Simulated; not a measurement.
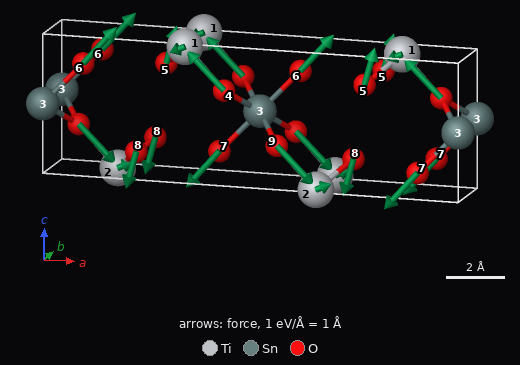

Starting geometry of a crystal of Ti$_{2}$SnO$_{6}$ (a generated structure, set up in C2/m) (coarse preliminary run) with the computed forces as green arrows. Style: ball-and-stick. Shown: the conventional cell (2 times the calculation's cell), slightly off an axis. Lengths and directions refer to the drawn axes.

Computed with DFT PBE, scalar-relativistic, plane waves, PAW.

Input file:
```yaml
crystal:
  lattice:
    - [7.36317941, -1.54183615, 0.0]
    - [7.36317941, 1.54183615, 0.0]
    - [-0.16723039, 0.0, 4.88778109]
  atoms:
    - { symbol: Ti, position: [0.3423022, 0.3423022, 0.97989264], spin: 1.0 }
    - { symbol: Ti, position: [0.6576978, 0.6576978, 0.02010736], spin: 1.0 }
    - { symbol: Sn, position: [0.0, 0.0, 0.5] }
    - { symbol: O, position: [0.43646762, 0.43646762, 0.68506697] }
    - { symbol: O, position: [0.77481139, 0.77481139, 0.79735973] }
    - { symbol: O, position: [0.09763981, 0.09763981, 0.80853] }
    - { symbol: O, position: [0.90236019, 0.90236019, 0.19147] }
    - { symbol: O, position: [0.22518861, 0.22518861, 0.20264027] }
    - { symbol: O, position: [0.56353238, 0.56353238, 0.31493303] }
basis:
  ecutwfc: 420
kpoints:
  mp_grid: { grid: [6, 6, 4] }
hamiltonian:
  xc: pbe
scf:
  occupations: { method: gaussian, width: 0.1 }
  lower_state_search: "off"
output:
  forces: true
  stress: true
  eigenvalues: true
  populations: true
magnetization:
  spin_polarized: true
relax:
  adjacent_minimum: "off"
  f_tol: 0.04
  max_steps: 70
  cell: { stress_tol: 0.4 }
```

Run as
```bash
dft run input.yaml --threads 4 --pin off --max-ram 8192MiB --backend cpu --events-out ev --progress --plain --runs-dir out
```

> What follows when this structure is relaxed?

It isn't relaxed: the largest force vector, on O atoms, is 1.91 eV/Å. The final displacements follow the starting forces only in part (cosine between the two patterns 0.85). The energy falls by 47.3 meV per atom in 5 accepted moves (6 points after the start). The largest force component goes from 1.4 to 0.025 eV/Å. Pressure: −5.78 GPa at the start and −0.13 GPa at the end. At 1 point the geometry stayed and the basis and grid were re-selected for the new cell (energy shift of 0.9 meV per atom at most each time). The largest moves relative to the cell, 0.082 Å, are those of O4 and O9. O4 goes along [−1 0 3]. By element the largest moves are O 0.082 Å, Ti 0.054 Å. Sn stays in place. The drawn cell changes as follows: a 14.726 → 14.435 Å (−2.0 %), b 3.084 → 3.069 Å (−0.5 %), c 4.891 → 4.908 Å (+0.4 %), β 92.0° → 90.9°; the volume changes by −2.0 %. Among the contacts that change: Ti1–Ti2 3.137 → 3.026 Å, Ti1–O8 2.071 → 1.966 Å, Ti1–O4 2.034 → 1.972 Å, Sn3–O6 2.048 → 2.100 Å. Bond angles that change, for instance: O4–Ti1–O8 166.6° → 162.9°, O4–Sn3–O4 98.7° → 96.0°, Sn3–O4–Sn3 98.7° → 96.0°. The space group stays C2/m (No. 12). The program noted that the starting moments weren't kept.

Cost: the PBE cell relaxation behind this (9 atoms in its input) took 1.8 min on 4 threads of Intel Xeon at 2.7 GHz, with a peak memory of 0.77 GiB. The host was shared, and the program was a development build.
